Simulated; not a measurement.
# B interstitial in BN: how the atoms around it move

A B interstitial in BN, a crystal with space group P6₃mc: charge state +2, in a supercell of 129 atoms whose total spin moment was set to 1 μB. The atoms were relaxed with r²SCAN.

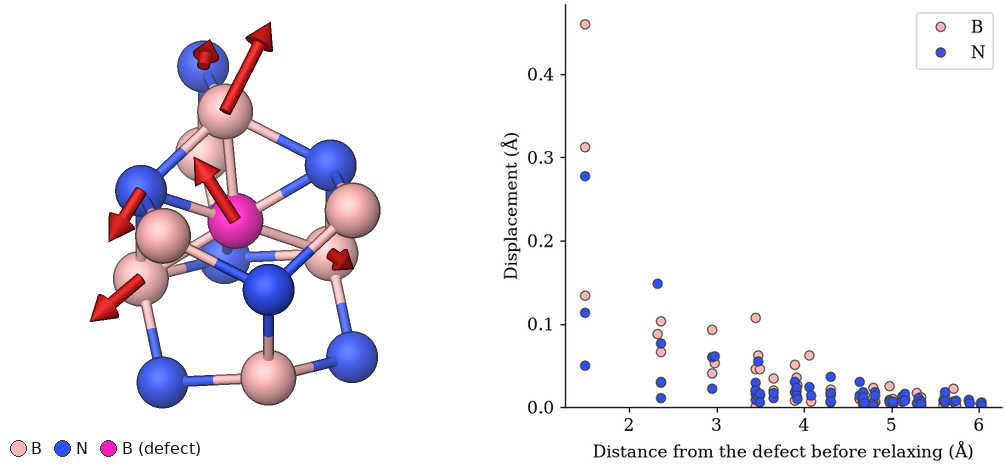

Left: the surroundings of the defect before relaxing, with arrows 3 times as long as the displacements. Right: how far each other atom moves.

The nearest neighbours of the B atom are three N and three B. Some of them move toward it and others away: N from 1.50 Å to 1.44–1.53 Å; B from 1.50 Å to 1.59–1.89 Å. B itself leaves the site's centre by 0.34 Å. The largest displacement of another atom is 0.46 Å; beyond 4.9 Å, half the shortest distance between a defect and its periodic image, no atom moves by more than 0.03 Å.

Cost of the run (relaxation of atoms, r2SCAN, spin-polarised, B65N64, 129 atoms, charge +2, k-mesh 1×1×1, cutoff 500 eV): 12 min of wall time on 4 threads of Arm Neoverse V1, shared host.
